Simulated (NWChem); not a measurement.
Single-point calculation of Si2H5O (charge −1)

- system: Si2H5O, charge −1
- method: M06-2X/6-311+G**, RKS (NWChem 7.3.0)

The geometry is that of the parent species in another charge or spin state. The geometry comes from this level: PBE0-D4/def2-TZVP.

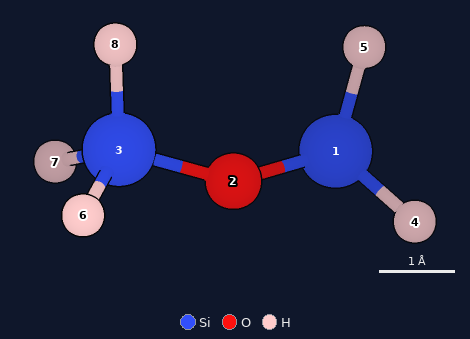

**Figure 1.** The input geometry (ball-and-stick view, seen at a tilt; atoms are numbered from 1 in the order of the input). Bond lengths as drawn: H–Si 1.48 to 1.49 Å and O–Si 1.64 Å.

**The input**
```python
from ase.io import read
from ase.calculators.nwchem import NWChem

atoms = read('m1.xyz')

calc = NWChem(
    label='m1',
    theory='dft',
    memory='2200 mb',
    basis='6-311+G**',
    basispar='spherical bse',
    charge=-1,
    dft={'xc': 'm06-2x', 'mult': '1', 'grid': 'fine', 'convergence': 'energy 1e-08', 'iterations': '100', 'mulliken': None},
    task='energy',
)
atoms.calc = calc

print(f"energy = {atoms.get_potential_energy():.6f} eV")
print("dipole (e A):", atoms.get_dipole_moment().round(4))
```

**File m1.xyz**
```
8
H5OSi2
Si    -1.281200     0.933000    -0.865900
O     -0.352300    -0.279200    -0.276900
Si     0.765000    -0.723000     0.835900
H     -1.902800     0.458100    -2.133600
H     -0.440600     2.142000    -1.118700
H      1.291900    -2.054600     0.453100
H      0.138100    -0.799300     2.180400
H      1.874100     0.266000     0.869800
```

**File m1.nwi**
```
title "m1"

permanent_dir m1

scratch_dir m1

start m1

geometry units angstrom nocenter noautosym noautoz
  Si -1.2811999999999999e+00 9.3300000000000005e-01 -8.6590000000000000e-01
  O  -3.5230000000000000e-01 -2.7920000000000000e-01 -2.7689999999999998e-01
  Si 7.6500000000000001e-01 -7.2299999999999998e-01 8.3589999999999998e-01
  H  -1.9028000000000000e+00 4.5810000000000001e-01 -2.1335999999999999e+00
  H  -4.4059999999999999e-01 2.1419999999999999e+00 -1.1187000000000000e+00
  H  1.2919000000000000e+00 -2.0546000000000002e+00 4.5310000000000000e-01
  H  1.3810000000000000e-01 -7.9930000000000001e-01 2.1804000000000001e+00
  H  1.8741000000000001e+00 2.6600000000000001e-01 8.6980000000000002e-01
end

charge -1

memory 2200 mb

basis spherical bse noprint
   * library 6-311+G**
end

dft
  xc m06-2x
  mult 1
  grid fine
  convergence energy 1e-08
  iterations 100
  mulliken
end

task dft energy
```

Run as:
```bash
export ASE_NWCHEM_COMMAND="nwchem PREFIX.nwi > PREFIX.nwo"
python run.py
```

**What the program printed**
```
energy = -17883.540573 eV
dipole (e A): [ 1.4287 -0.862   0.5272]
```

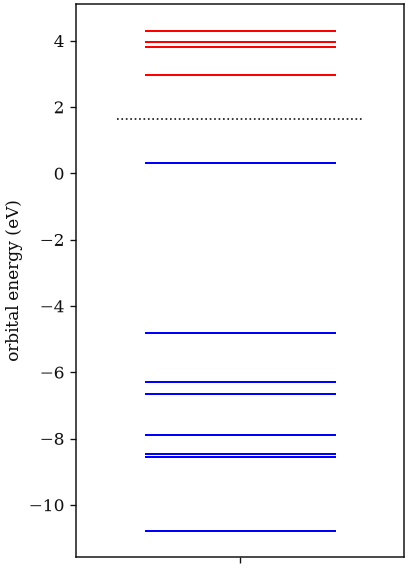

**Figure 2.** Orbital energies near the frontier; the dotted line parts filled from empty levels, and levels within 0.02 eV of each other stand side by side. Highest filled 0.30 eV, lowest empty 2.97 eV, 2.67 eV apart.

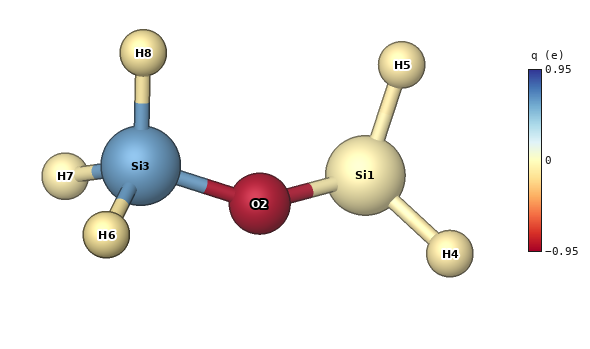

**Figure 3.** Löwdin charges, as the colour of each atom (ball-and-stick view, seen at a tilt; atoms are numbered from 1 in the order of the input). By element: Si −0.09 to +0.62, O −0.90 and H −0.14 to −0.11 e.

**Key numbers**

| quantity | value |
| --- | --- |
| outcome | converged |
| total energy | −657.208000 hartree |
| basis functions | 112 |
| HOMO | 0.30 eV |
| LUMO | 2.97 eV |
| hardware | 1 thread of AMD EPYC (Zen 5), 32 GiB of memory available, shared host |
| wall time | 18 s |
| peak memory | 0.12 GiB |
